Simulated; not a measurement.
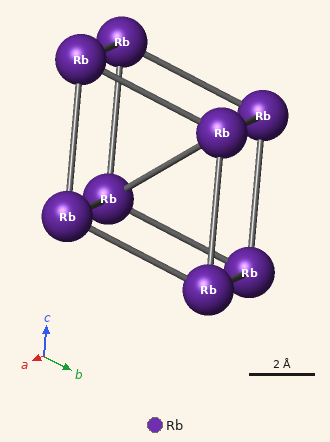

Fig. 1: The structure as given in the input (ball-and-stick view of the cell of the calculation, seen slightly off an axis). Near neighbours in the crystal (not all of them lie inside the picture): Rb has 8 Rb at 4.98 Å.

**Rb: single-point calculation**

Rb (Im-3m, 1 atom in the cell), computed with DFT r2SCAN, scalar-relativistic, plane waves, PAW, no spin polarisation.

## The program's output
```
scf.n_extra_bands = 10 over 5 filled bands (N_el = 9.0): the run solves 15 bands
Engine: dft, x86_64-unknown-linux-gnu
Pseudopotentials: kind: paw
Pseudopotential: Rb, paw, valence charge 9, recommended cutoff 500 eV (meta_gga), Rb.paw
Functional definition: r2SCAN
  parameter k0 = 0.174
  parameter k1 = 0.065
  parameter a1 = 4.9479
  exchange = r2scan_x(k0 = k0, k1 = k1, a1 = a1)
  correlation = r2scan_c
Crystal: 1 atoms, lattice volume = 95.010 Å³
Basis set: ecut = 600 eV, 3103 PW (Γ), exchange–correlation on 180×180×180 points (64 copies of the dense FFT grid, shifted against one another)
Bands: 15, of which v1, the nominal top of the filled ones, is band 5 counted from 1 (4 counted from 0)
Symmetry: 48 space group operations
Space group: Im-3m (ITA 229), of the structure as read, at distance tolerance 4.6e-5 Å
k-points: 47 of 1000
Non-local potential: Rb, projectors of the file, l = 0: 3, l = 1: 2, l = 2: 2
PAW form: soft (Blöchl's): semilocal exchange-correlation on the pseudo side does not see the compensation charge
PAW frozen core: Rb, regenerated for the run's functional (the file was generated under x = pbe(κ = 0.804, μ = 0.2195149727645171), c = pbe(β = 0.06672455060314922))
PAW one-centre angular grid: Rb, 302 points (default); XC on 160 Gauss nodes
Initial density: superposition of atomic densities (neutral atoms: chi_scale 0, normalization atom), corrected by the library's trained network
Initial wavefunctions: pseudopotential atomic-orbital guess
Functional: x = r2scan, c = r2scan; τ floored in thin density (d = 2e-4 eV/Å³)
SCF iter   1: F=—  HF=-3277.991273 eV  |F-HF|=—  |Δ(HF+E_count)|=         —  Δρ=2.40e-3  dr2=1.75e-3  dr2_τ=8.98e-4  ethr=1.77e-3  ⟨swp⟩=8.1  Hψ=5072  notcnv=0  defer=14
preconditioner: auto → none  [insulator: Δε(μ)=0.080 eV  Ē_g=6.435 eV  σ=0.050 eV  W_gap=0.51  n_scr=12 (ndim 8)  ℏωp=3.8 eV  f_vac=0.000  D(μ)=1.64/eV (n_scr^D=12)  ε∞_Penn≈1.4]
SCF iter   2: F=—  HF=-3277.994593 eV  |F-HF|=—  |Δ(HF+E_count)|=   3.32e-3  Δρ=1.38e-3  dr2=5.46e-4  dr2_τ=8.59e-5  ethr=1.95e-5  ⟨swp⟩=2.0  Hψ=1665  notcnv=0  defer=123
SCF iter   3: F=—  HF=-3277.995994 eV  |F-HF|=—  |Δ(HF+E_count)|=   1.40e-3  Δρ=8.22e-5  dr2=6.58e-6  dr2_τ=3.37e-6  ethr=6.06e-6  ⟨swp⟩=2.0  Hψ=1117  notcnv=0  defer=123
SCF iter   4: F=—  HF=-3277.996017 eV  |F-HF|=—  |Δ(HF+E_count)|=   2.25e-5  Δρ=3.49e-5  dr2=3.81e-7  dr2_τ=6.53e-8  ethr=7.31e-8  ⟨swp⟩=2.1  Hψ=752  notcnv=0  defer=123
SCF iter   5: F=—  HF=-3277.996017 eV  |F-HF|=—  |Δ(HF+E_count)|=   3.46e-7  Δρ=1.98e-5  dr2=1.07e-7  dr2_τ=9.01e-8  ethr=4.24e-9  ⟨swp⟩=2.0  Hψ=795  notcnv=0  defer=123
SCF iter   6: F=-3277.996017 eV  HF=-3277.996017 eV  |F-HF|=4.56e-9  |Δ(HF+E_count)|=   1.98e-7  Δρ=6.11e-6  dr2=1.11e-8  dr2_τ=5.58e-10  ethr=1.11e-9  ⟨swp⟩=10.5  Hψ=3974  notcnv=0
SCF 1 converged in 6 iterations: F = -3277.996017 eV  dr2 = 1.11e-8
  greatest PAW one-centre occupation: 0.975 electrons in one spin orbital (limit 2), on the Rb atom at site 0 (counted from 0), in its partial waves of l = 0
NSCF: frozen V_eff on 86 k-points
NSCF: frozen V_eff on 120 k-points
SCF converged after 6 iterations
Free energy (F): -3277.996017 eV
Harris-Foulkes:  -3277.996017 eV  (|F-HF|=4.56e-9)
Internal energy: -3277.993959 eV  (E = F + TS)
E sigma→0 (E₀):  -3277.994988 eV
Entropy (-TS):   -0.002058 eV (-2.058 meV/atom)
Fermi energy:    1.823350 eV
--- Per-component energies (eV) ---
  E_band       = -126.497527
  E_kinetic    = 191.279516
  E_local      = -716.930060  (includes V_loc(G=0)·N_el)
  E_nonlocal   = 172.462099
  E_hartree    = 202.322574
  E_xc         = -123.010812
  E_vxc        = -148.737425  (∫ρ·V_xc dr)
  E_paw        = -2634.808477  (= ΣΔE_a)
  E_vpaw       = -37.510163  (= ΣTr[D̂ρ^β])
  E_aug_tail   = -0.000000  (compensation charges beyond the density's cutoff)
  E_vtau       = 8.294339  (kinetic-family band-sum trace: ∫τ·v_τ [+ j·A + Jᵃ·Aᵃ] dr)
  E_ewald      = -369.161873
  E_core_change = -0.146927  (= ΣΔE_core)
  E_smearing   = -0.002058  (= −TS)
  E_closure    = -0.000000  (closes the sum)
  Σ components = -3277.996017   (vs F -3277.996017, Δ=0.00e0)
--- Forces (eV/Å), atoms counted from 1 ---
  atom   1  Rb    -0.00000000    -0.00000000     0.00000000
  max |Σ_I F_I| component: 1.90e-32 eV/Å
--- Stress (GPa, compression-positive) ---
       -0.000371       0.000000      -0.000000
       -0.000000      -0.000371       0.000000
       -0.000000      -0.000000      -0.000371
  P = ⅓ Tr σ = -0.0004 GPa (-0.004 kbar)
--- Band table (eV; the first three rows and the last of 47) ---
  k-point 0: bands = ["-28.3113", "-11.7896", "-11.7896", "-11.7896", "-0.2144", "5.8932", "5.8932", "5.8932", "6.8442", "6.8442", "8.8028", "8.8028", "8.8028", "11.8106", "11.8106"]
  k-point 1: bands = ["-28.3110", "-11.7978", "-11.7922", "-11.7896", "-0.0939", "5.6585", "5.7073", "6.0011", "6.6002", "6.7806", "9.0313", "9.1551", "9.4524", "10.9301", "11.0425"]
  k-point 2: bands = ["-28.3100", "-11.8192", "-11.7992", "-11.7896", "0.2580", "4.9132", "5.3340", "6.3203", "6.5981", "6.6995", "9.2850", "9.5495", "10.0164", "10.4571", "10.7657"]
  k-point 46: bands = ["-28.3048", "-11.8491", "-11.8491", "-11.8491", "3.1714", "3.1714", "5.2262", "5.2262", "5.2262", "7.2399", "8.2220", "8.2220", "8.2220", "12.0588", "12.0588"]
--- Löwdin populations: 1 site ---
  site symbol       q [e]
     0     Rb      8.9604
  spilling = 0.004400 (of n_electrons = 9.000000)
```

## File populations.tsv
```
# site	symbol	l	j	q
# orbitals = lowdin
# n_electrons = 9.000000
# spilling = 0.004400
0	Rb	0_4S	-	1.995743
0	Rb	0_5S	-	0.969184
0	Rb	1_4P	-	5.995474
```

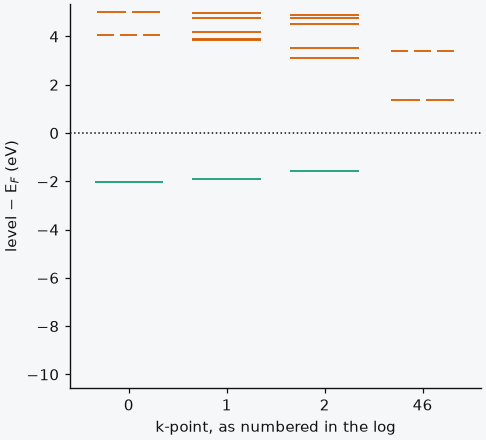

Fig. 2: Kohn–Sham levels near the Fermi level (dotted) at the few k-points that the log prints; levels within 0.02 eV of each other stand side by side. The system is metallic on the full mesh.

This output came from the following input.

## The input
```yaml
crystal:
  lattice:
    - [-2.8745502336, 2.8745502336, 2.8745502336]
    - [2.8745502336, -2.8745502336, 2.8745502336]
    - [2.8745502336, 2.8745502336, -2.8745502336]
  atoms:
    - { symbol: Rb, position: [0.0, 0.0, 0.0] }
basis:
  ecutwfc: 600
  ecutrho_ratio: 5
kpoints:
  mp_grid: { grid: [10, 10, 10] }
  band_path:
    path:
      - [[0.0, 0.0, 0.0], [0.5, -0.5, 0.5], [0.0, 0.0, 0.5], [0.0, 0.0, 0.0], [0.25, 0.25, 0.25], [0.5, -0.5, 0.5]]
      - [[0.25, 0.25, 0.25], [0.0, 0.0, 0.5]]
    npoints: 14
hamiltonian:
  xc: r2scan
scf:
  occupations: { method: gaussian, width: 0.05 }
  n_extra_bands: 10
output:
  forces: true
  stress: true
  eigenvalues: true
  populations: true
  dos: { projected: true, de: 0.02, nscf_kmesh: { grid: [15, 15, 15] } }
  bader: false
```

Run as:
```bash
dft run input.yaml --threads 8 --pin off --max-ram 12288MiB --backend cpu --events-out ev --progress --plain --runs-dir out
```

## Summary

| quantity | value |
| --- | --- |
| outcome | converged |
| space group (tolerance 0.01 Å) | Im-3m (229) |
| electrons treated | 9 |
| free energy | −3277.9960 eV |
| Fermi energy | 1.823 eV |
| gap on the k-point mesh | none (metallic) |
| pressure | 0.00 GPa |
| largest force (length of the vector) | under 0.001 eV/Å |
| hardware | 8 threads of an x86-64 CPU, shared host |
| wall time | 2 s (CPU time 13 s) |
| peak memory | 0.84 GiB |
